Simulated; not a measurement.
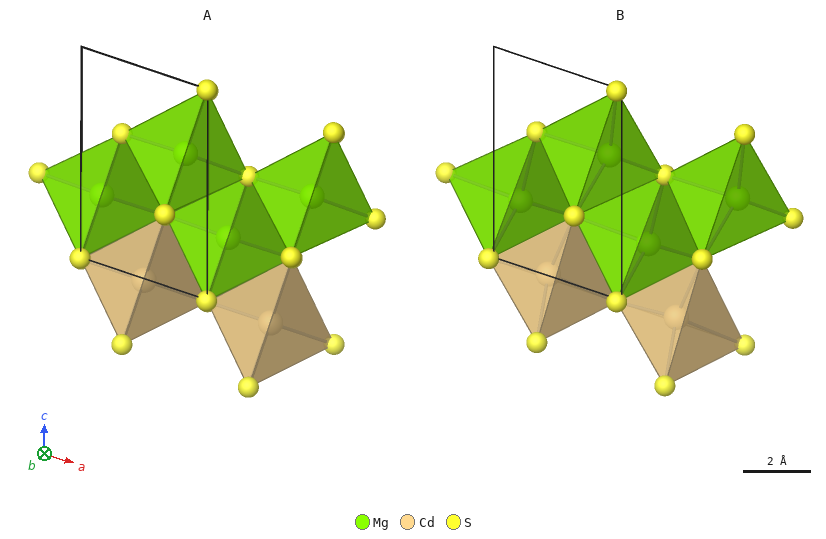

Two geometries of a crystal of Mg2CdS3 (built on the Cu2GeS3-44 type type), drawn at one scale. One is the start of a relaxation, the other its converged end. Style: polyhedral. Shown: the cell of the calculation, reduced to other axes, repeated 2 × 1 × 1 with one cell outlined, along the b axis. Lengths and directions refer to the drawn axes.

Level of theory: DFT, PBEsol, plane waves, PAW. Set-up: plane-wave cutoff 420 eV; k-point mesh 6 × 6 × 6; occupations fermi dirac; smearing width 0.05 eV; no spin polarisation; cell and atoms relaxed; force threshold 0.01 eV/Å; at most 120 steps.

Which of the two is the end point?

Answer. Structure A is the relaxed one. Case: shaken. The Cd atom moves most relative to the cell: 0.32 Å roughly along [3 0 −1]. Largest moves by element: Cd 0.32 Å, Mg 0.30 Å, S 0.23 Å. The volume changes by −1.2 %, with a 4.092 → 4.043 Å (−1.2 %), b 5.700 → 5.699 Å (0.0 %), c 6.965 → 6.982 Å (+0.2 %), α 113.6° → 114.1°, γ 90.7° → 90.0°. Near-neighbour distances that change, for instance: Mg–S 2.942 → 2.449 Å, Mg–S 2.754 → 2.448 Å, Cd–S 2.265 → 2.524 Å, Mg–S 2.285 → 2.448 Å. Bond angles that change, for instance: S–Mg–S 121.1° → 109.0°, S–Mg–S 96.8° → 109.0°, S–Cd–S 98.1° → 110.2°. Within 0.06 Å the space group is P1 at the start and Imm2 at the end; at a tighter tolerance it can be lower. Over 4 accepted moves (5 points after the start) the energy falls by 137 meV per atom. The largest force component goes from 1.9 to 0.0032 eV/Å. Pressure: 2.05 GPa at the start and 0.00 GPa at the end. At 1 point the geometry stayed and the basis and grid were re-selected for the new cell (energy shift of less than 0.05 meV per atom at most each time). The run took 2.3 min on 2 threads of Arm Neoverse V1, with other jobs on the host, peak memory 0.67 GiB.
